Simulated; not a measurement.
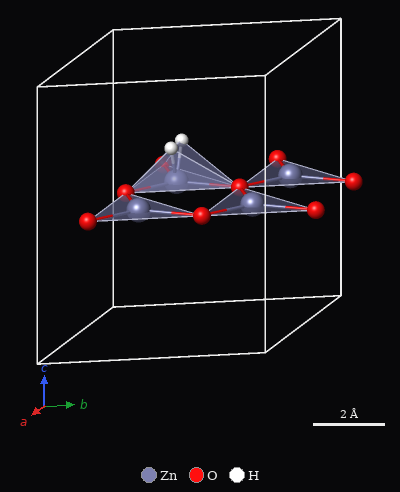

*The structure as given in the input (polyhedral view of the cell of the calculation, with the vacuum cut short, seen slightly off an axis; polyhedra are completed across the faces of the cell). An atom can appear more than once, as a periodic image.*

Single-point calculation, with input and output: Zn2HO2 (part 1 of 3)

- system: Zn2HO2 (slab, 10 atoms in the cell)
- method: DFT, PBE, dispersion d3bj, plane waves, PAW, PAW set soft_1, no spin polarisation

Some settings of this run were made unusual or wrong on purpose.

### Input file
```yaml
crystal:
  lattice:
    - [6.5437015237, 1.0e-10, 0.0]
    - [-3.2718507619, 5.6670117543, 0.0]
    - [0.0, 0.0, 18.0]
  atoms:
    - { symbol: Zn, position: [0.1666666667, 0.3333333333, 0.2222222222] }
    - { symbol: Zn, position: [0.1666666667, 0.8333333333, 0.2222222222] }
    - { symbol: Zn, position: [0.6666666667, 0.3333333333, 0.2222222222] }
    - { symbol: Zn, position: [0.6666666667, 0.8333333333, 0.2222222222] }
    - { symbol: O, position: [0.3333333333, 0.1666666667, 0.2222222222] }
    - { symbol: O, position: [0.3333333333, 0.6666666667, 0.2222222222] }
    - { symbol: O, position: [0.8333333333, 0.1666666667, 0.2222222222] }
    - { symbol: O, position: [0.8333333333, 0.6666666667, 0.2222222222] }
    - { symbol: H, position: [0.0964464712, 0.3333333333, 0.2827777778] }
    - { symbol: H, position: [0.2368868621, 0.3333333333, 0.2827777778] }
basis:
  ecutwfc: 420
kpoints:
  mp_grid: { grid: [6, 6, 1] }
hamiltonian:
  xc: pbe
  pseudopotentials: { kind: paw, paw: { folder: soft_1 } }
  dispersion: d3bj
scf:
  occupations: { method: gaussian, width: 0.05 }
  mixing: { algorithm: anderson, beta: 0.005, ndim: 1 }
  max_iter: 50
output:
  forces: true
  eigenvalues: true
efield:
  axis: 3
  dipole_correction: true
  ramp_width: 0.04
```

Run on 2 threads of Arm Neoverse N1, 98 GiB of memory available, shared host.

Launched with:
```bash
dft run input.yaml --threads 2 --pin off --max-ram 6144MiB --backend cpu --events-out ev --progress --plain --runs-dir out
```

### The program's output
```
Engine: dft, aarch64-unknown-linux-gnu
Pseudopotentials: kind: paw
Pseudopotential: Zn, paw, valence charge 12, recommended cutoff 420 eV (normal), [file]
Pseudopotential: O, paw, valence charge 6, recommended cutoff 420 eV (normal), [file]
Pseudopotential: H, paw, valence charge 1, recommended cutoff 420 eV (normal), [file]
Functional definition: PBE
  parameter kappa = 0.804
  parameter beta = 0.06672455060314922
  exchange = pbe_x(kappa = kappa, mu = beta*pi^2/3)
  correlation = pbe_c(beta = beta)
Crystal: 10 atoms, lattice volume = 667.498 Å³
Basis set: ecut = 420 eV, 12985 PW (Γ), exchange–correlation on 90×90×250 points (8 copies of the dense FFT grid, shifted against one another)
Bands: 47, of which v1, the nominal top of the filled ones, is band 37 counted from 1 (36 counted from 0)
Symmetry: 2 space group operations
Space group: Cm (ITA 8), of the structure as read, at distance tolerance 8.7e-5 Å
k-points: 13 of 36 (time reversal used)
Non-local potential: Zn, projectors of the file, l = 0: 2, l = 1: 2, l = 2: 3, l = 3: 1
Non-local potential: O, projectors of the file, l = 0: 2, l = 1: 2, l = 2: 1
Non-local potential: H, projectors of the file, l = 0: 2, l = 1: 1
PAW form: soft (Blöchl's): semilocal exchange-correlation on the pseudo side does not see the compensation charge
PAW one-centre angular grid: Zn, 590 points (default); XC on 64 Gauss nodes
PAW one-centre angular grid: O, 110 points (default); XC on 64 Gauss nodes
PAW one-centre angular grid: H, 110 points (default); XC on 64 Gauss nodes
Initial density: superposition of atomic densities (neutral atoms: chi_scale 0, normalization atom)
Initial wavefunctions: pseudopotential atomic-orbital guess
Functional: x = pbe(κ = 0.804, μ = 0.2195149727645171), c = pbe(β = 0.06672455060314922)
```

Time and hardware: of two timed runs behind this (inputs of 10 atoms), the shorter took 50 s of wall time and the longer 4.1 min, on 2 threads of Arm Neoverse N1. Of these: PBE+D3(BJ) single point, 50 s. The machines were shared, so the times are rough. The program was a development build.
